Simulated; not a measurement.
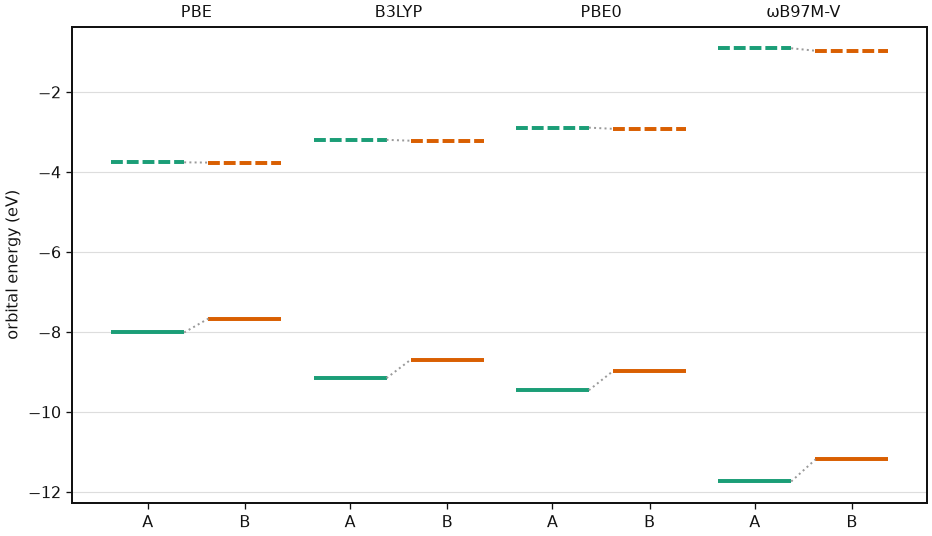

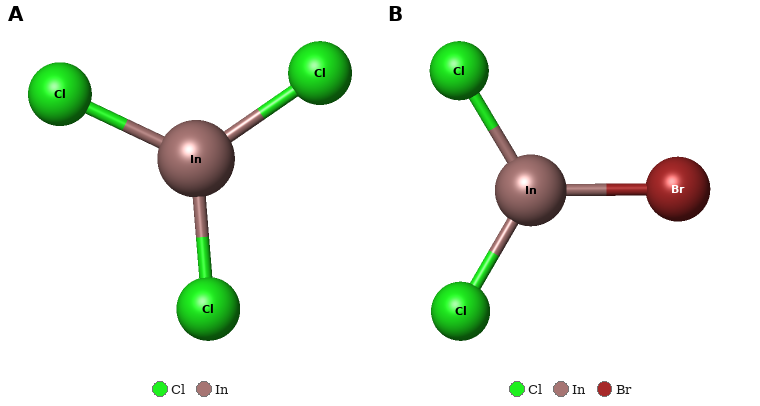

One change: A, InCl₃ (SMILES [Cl][In]([Cl])[Cl]), becomes B, InBrCl₂ (SMILES [Cl][In]([Cl])[Br]). Cl on In is replaced by Br. HOMO (solid) and LUMO (dashed) computed in def2-TZVPP at PBE0-D4/def2-TZVP geometries, both minima by their frequencies, gas phase.

What does the change do to HOMO and LUMO?

PBE: the HOMO rises by 0.35 eV, the LUMO hardly moves, and the separation goes from 4.26 to 3.90 eV. B3LYP: the HOMO rises by 0.46 eV, the LUMO falls by 0.02 eV, and the separation goes from 5.96 to 5.47 eV. PBE0: the HOMO rises by 0.48 eV, the LUMO falls by 0.03 eV, and the separation goes from 6.57 to 6.06 eV. ωB97M-V: the HOMO rises by 0.55 eV, the LUMO falls by 0.06 eV, and the separation goes from 10.83 to 10.22 eV.

Do the functionals agree on the effect?

They agree on the direction for both levels; the HOMO shift lies between 0.35 and 0.55 eV and the LUMO shift between −0.06 and −0.01 eV, while the separations themselves differ by up to 6.6 eV between functionals.

Caveats: core potentials past krypton; spin-orbit coupling is left out, and with In it can shift these values.
